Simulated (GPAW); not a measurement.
# Eigenchannels: B chain with a Cu atom on top of one atom

The transmission of a B chain with a Cu atom on top of one atom is taken apart here into eigenchannels, independent ways through the junction (PBE in GPAW, DZP basis). They are numbered by size at each energy, so that one number can stand for different waves at different energies. The atoms stand where they were built, without relaxation. Both spins are treated alike.

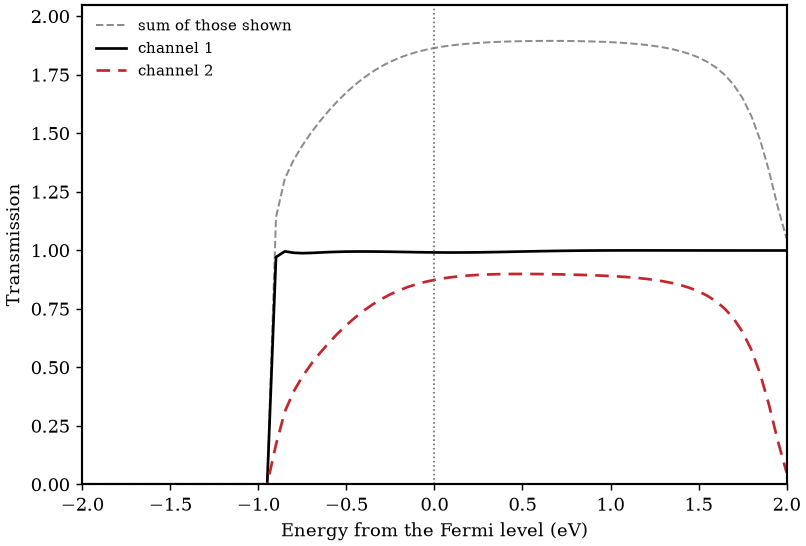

At the Fermi level channel 1, channel 2 and channel 3 pass 0.99, 0.87 and 0.00 of an electron wave for each spin. In this window channel 2 passes more than a tenth only between −0.90 and 1.95 eV. The leads are straight, evenly spaced chains, which a free chain of such atoms needn't be.

Values given without a source come from calculations.

The run (GPAW, transmission, PBE, LCAO, CuB13, 14 atoms, k-mesh 1×1×4, basis dzp, transverse mesh 1×1) took 29 s on 2 threads of AMD EPYC 9R45 (Zen 5), shared host.
